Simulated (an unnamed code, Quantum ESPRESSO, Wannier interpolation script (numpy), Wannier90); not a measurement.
# 1T ReF2 monolayer: intrinsic Hall effects, part 3 of 3

Wanted: a Wannier model of 1T ReF2 monolayer with spin–orbit coupling, checked against the run, and its Hall response.

Quantum ESPRESSO and Wannier90; PBE with U = 0.75 eV on Re, plane waves, spinors with spin–orbit coupling; Wannier interpolation.

So far. Step 4 (Self-consistent run): The largest moment ends at 0.41 μB, far under the largest typed one.

### 11. Interpolation on dense meshes

Level of this step: Wannier interpolation of PBE+U plane-wave DFT on spinors with spin-orbit coupling, PseudoDojo norm-conserving fully relativistic potentials; rigid bands, intrinsic parts; majority spin along the axis (Wannier interpolation script (numpy)).

Now the model is summed over the zone. Several meshes show the convergence; the finer ones use the symmetry of the state to skip equivalent points.

A script takes Wannier90's subspace and gauge as they are, with no iterations of its own, and reads the exact spin matrices. Pairs of states closer than 0.02 eV are damped in the spin and orbital sums (the key broadening serves the optics alone). Meshes are rounded to multiples of the Wannier mesh, and the results are averaged over the point group, which imposes its zeros and equalities. The cell holds 15.4 Å along the normal, vacuum included. Logs give S/cm of that cell; tables and results give the sheet's conductance, and components with a current or field along the normal have no meaning. The axis is that of the majority spin, which the programs print as a positive magnetization.

The input, berry.in:

```
seed = w
model = wannier90
reduce_mesh = true
fermi_energy = 0.77219
temperature = 100
threads = 4
electrons = 21
moments = -0.000 -0.000 0.406  -0.000 -0.000 0.085  -0.000 -0.000 0.085
meshes = 72 72 1  150 150 1  222 222 1
outer_window = -24.78 29.85
frozen_window = -24.78 2.37
broadening = 0.05
plane = -0.5 -0.5 -0.0  1 0 0  0 1 0
plane_points = 61
node_window = 0.2
node_mesh = 14
```

On the command line:

```sh
python berry.py berry.in
```

The program printed:

```text
Wannier interpolation of Berry-phase quantities

 bands 94, functions 28, k-points 36 (6 6 1), neighbours 8
 states in the outer window: 70 to 93; frozen: 24 to 27
 subspace: Omega_I = 20.0157 A^2 [...]; least singular value of the projections 1.81e-01; [...]; share on the trial orbitals 0.9629
 total spread 25.6585 A^2
   n      centre (A)                     spread (A^2)
   1    0.0001   -0.0003    7.7000     3.1032
   2    0.0000   -0.0001    7.7000     2.9877
   3    0.0000    0.0000    7.7000     1.1540
   4    0.0000    0.0000    7.7000     1.2082
   5    0.0000    0.0000    7.7000     1.0374
   6    0.0000    0.0000    7.7000     1.0719
[...]
sums are averaged over 12 operations of the point group (6 with time reversal)
 Fermi level of the model for 21 electrons at 100 K: 0.8255 eV (+53 meV from the typed one)
 model ready after 2 s

 anomalous Hall conductivity at the Fermi level (S/cm)
   mesh            T = 0: yz          zx          xy    |  T: yz          zx          xy       seconds   points summed
   72   72    1          0.0         0.0      -149.4  |         0.0         0.0      -160.2       2.1      5184
  150  150    1          0.0         0.0      -174.3  |         0.0         0.0      -167.7       1.0      2340
  222  222    1          0.0         0.0      -166.3  |         0.0         0.0      -165.7       1.9      4788
 mesh 72 72 1: spin Hall z:xy x:yz y:zx     205.2      -1.1       1.8; orbital    1261.3    -307.2    -219.9; Nernst   0.000   0.000   0.947
 mesh 150 150 1: spin Hall z:xy x:yz y:zx     201.8      -1.1       1.8; orbital    1258.5    -307.3    -219.8; Nernst   0.000   0.000   0.942
 mesh 222 222 1: spin Hall z:xy x:yz y:zx     202.1      -1.1       1.8; orbital    1259.7    -307.4    -219.9; Nernst   0.000   0.000   0.938
 largest part removed by the averaging on the shifted mesh 72 72 1 (noise of model and mesh): ahc 0, shc 9, ohc 3

 at the Fermi level, T = 100 K: states below 21.000, density of states 2.621 /eV a cell
 anomalous Nernst conductivity yz zx xy (A/(m K)):     0.000     0.000     0.938
 plasma energies xx yy zz (eV):    3.377    3.377    0.000
 spin moment of the model (muB):    0.000    0.000    0.761
 orbital moment about the atoms (muB):   0.0000   0.0000  -0.2867
 spin Hall conductivity ((hbar/e) S/cm); rows current, columns field
   x       -30.5        0.0        0.0
             0.0       30.5       -1.1
             0.0       -1.8        0.0
   y         0.0       30.5        1.1
            30.5        0.0        0.0
             1.8        0.0        0.0
   z         0.0      202.1        0.0
          -202.1        0.0        0.0
             0.0        0.0        0.0
 orbital (atom-centred) Hall conductivity ((hbar/e) S/cm); rows current, columns field
   x        97.3        0.0        0.0
             0.0      -97.3     -307.4
             0.0      219.9        0.0
   y         0.0      -97.3      307.4
           -97.3        0.0        0.0
          -219.9        0.0        0.0
   z         0.0     1259.7        0.0
         -1259.7        0.0        0.0
             0.0        0.0        0.0
[...]
curvature map on 61 x 61 points: largest |Omega| x y z (A^2)        1.2        1.2       39.5

 touching points of neighbouring bands within 0.2 eV: 0 found (0 s; the search isn't exhaustive)
    k (fractional)              lower band  E-EF (eV)  Chern number

 done after 9 s
```

Wall time 9.4 s (4 threads of Arm Neoverse V1, shared host); peak memory 0.25 GiB; 25 s of CPU time.

The model misses the run's bands near the Fermi energy by more than 50 meV r.m.s. or 400 meV, so its sums are not taken as properties.

Read from the output:

```yaml
least_singular_value_of_the_projections: 0.1805
miss_along_the_path_near_the_fermi_energy_r_m_s: 0.0591 eV
miss_along_the_path_near_the_fermi_energy_largest: 0.2865 eV
```

### 12. Spin Hall conductivity by postw90

postw90 gives one component by its own formula, as a check of size and sign.

The input, w.win:

```
(the same file with)
berry = true
berry_task = shc
shc_method = qiao
berry_kmesh = 66 66 1
shc_alpha = 1
shc_beta = 2
shc_gamma = 3
kubo_adpt_smr = false
kubo_smr_fixed_en_width = 0.05
fermi_energy_min = -0.2278
fermi_energy_max = 1.7722
fermi_energy_step = 0.1
```

On the command line:

```sh
OMP_NUM_THREADS=1 mpirun -n 4 postw90.x w > shc.out
```

The program printed:

```text
[excerpt: banners, tables of k-points and intermediate centres left out]
                                    SYSTEM
                                    ------
                              Lattice Vectors (Ang)
                    a_1     2.719999  -0.000000  -0.000000
                    a_2    -1.359999   2.355588   0.000000
                    a_3    -0.000000  -0.000000  15.400000
                   Unit Cell Volume:      98.67083  (Ang^3)
                        Reciprocal-Space Vectors (Ang^-1)
                    b_1     2.309996   1.333677   0.000000
                    b_2     0.000000   2.667353   0.000000
                    b_3     0.000000   0.000000   0.407999
 *----------------------------------------------------------------------------*
 |   Site       Fractional Coordinate          Cartesian Coordinate (Ang)     |
 +----------------------------------------------------------------------------+
 | re   1   0.00000   0.00000   0.50000   |   -0.00000   0.00000   7.70000    |
 | f    1   0.33333   0.66667   0.60717   |   -0.00000   1.57039   9.35045    |
 | f    2   0.66667   0.33333   0.39283   |    1.36000   0.78520   6.04955    |
 *----------------------------------------------------------------------------*
 *-------------------------------- POSTW90 -----------------------------------*
 |  Number of Wannier Functions               :                28             |
 |  Number of electrons per state             :                 1             |
 |  Scissor shift applied to conduction bands :             0.000             |
 |  Number of valence bands                   :       not defined             |
 |  Fermi energy     :      21 steps from   -0.228 to    1.772 eV             |
 |  Output verbosity (1=low, 5=high)          :                 1             |
[... cut ...]
 | Completeness relation is fully satisfied [Eq. (B1), PRB 56, 12847 (1997)]  |
 +----------------------------------------------------------------------------+
 |                  b_k Vectors (Ang^-1) and Weights (Ang^2)                  |
 |                  ----------------------------------------                  |
 |            No.         b_k(x)      b_k(y)      b_k(z)        w_b           |
 |            ---        --------------------------------     --------        |
 +----------------------------------------------------------------------------+
 |                           b_k Directions (Ang^-1)                          |
 |                           -----------------------                          |
 |            No.           x           y           z                         |
 |            ---        --------------------------------                     |
 +----------------------------------------------------------------------------+
 Reading restart information from file w.chk :
 written on   at 21:14:52 ... done
 Reading overlaps from w.mmn in get_AA_R
 Computed and read Wannier centres different. This can happen for guiding_centres=T
 Reading spin matrices from w.spn in get_SS_R : Created
 Reading spin matrices from w.spn in get_SHC_R : Created
 Reading overlaps from w.mmn in get_SHC_R
 Properties calculated in module  b e r r y
   * Spin Hall Conductivity
     Qiao's SHC (Phys.Rev.B 98.214402)
     Fermi energy scan
 Calculation started
   k-points       wall      diff
 Interpolation grid: 66 66 1
 Using fixed smearing
       fixed smearing width    0.050 eV
 Output data files related to Spin Hall conductivity:
   * w-shc-fermiscan.dat
 All done: postw90 exiting
```

T = 0 K, mesh [66, 66, 1]. Spin Hall conductivity, z:xy against shift of the Fermi energy, zero at the Fermi energy typed for the model:

```tsv
shift of the Fermi energy (eV)	spin Hall conductivity, z:xy ((hbar/e) e²/h)
-1.000	-1.27
-0.900	-0.709
-0.800	-1.35
-0.700	-1.16
-0.600	-0.777
-0.500	-0.611
-0.400	-0.347
-0.300	-0.033
-0.200	0.253
-0.100	0.63
0.000	0.693
0.100	0.569
0.200	0.475
0.300	-0.062
0.400	-1.08
0.500	-1.41
0.600	-2.00
0.700	-1.52
0.800	-0.583
0.900	0.264
1.000	1.02
```

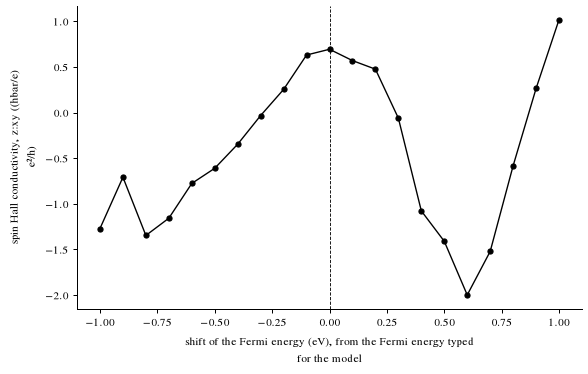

Spin Hall conductivity, z:xy against shift of the Fermi energy.

The scan is centred on the Fermi energy typed for the model. At zero temperature and on this coarse mesh it is a rough check.

### 13. What came out

```json
{
  "Hall conductivities": "none obtained"
}
```

What this shows: No Hall value is taken from this chain: the model missed its limits, as told above.

[Logs and program files are shortened in this print: banners, set-up blocks, solver, clock and traceback lines can be left out without a mark of their own.]

[Logs are printed without paths, hosts, clocks, repeated set-up lines and the standing remarks that a program may print on its own settings, such as how far it seeks lower states.]

[Hosts, paths, dates, database ids (printed as entryN), source tags and the programs' standing remarks are cut or masked in the printed files.]

[Where a cell is said to come from a database of computed structures, the database is the Materials Project.]

[Lattice constants of own cells that a recipe calls measured were typed without a cited source.]

[This study's Quantum ESPRESSO runs used version 7.5.]
